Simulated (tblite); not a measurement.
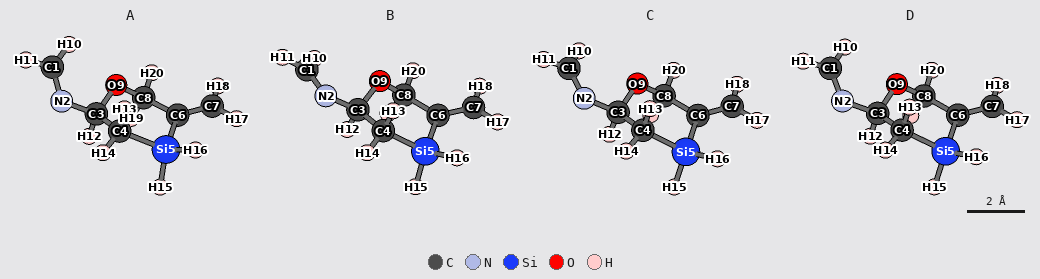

4 geometries from one relaxation of C6H11NOSi, in shuffled order. The picture is a ball-and-stick view, seen from a free direction.

Level of theory: tblite, GFN2-xTB geometry optimisation, gas phase. 

### Order the frames from highest to lowest energy.

B, C, D, A. They are steps 0, 23, 36, 95, at +0.372 eV, +0.060 eV, +0.025 eV relative to the last. The atom that moves furthest after the best rigid fit is H10 (1.05 Å). By element the largest moves are H 1.05 Å, N 0.48 Å, O 0.29 Å, C 0.29 Å, Si 0.12 Å. Near-neighbour distances that change, for instance: C1–N2 1.296 → 1.253 Å, N2–C3 1.464 → 1.425 Å, Si5–C6 1.859 → 1.888 Å, C4–Si5 1.872 → 1.901 Å. Bond angles that change, for instance: C1–N2–C3 113.4° → 122.4°, C4–C3–O9 108.6° → 111.9°, Si5–C4–H13 108.2° → 111.1°. Among other motions, torsion angles change about N2–C3 by about 50°. After 95 geometry steps the energy has fallen by 0.372 eV.

Timing: the GFN2-xTB geometry optimisation behind this (20 atoms in its input) took 1.4 s on one thread of Arm Neoverse N1, with a peak memory of 0.18 GiB. The host was shared, so the time is rough.
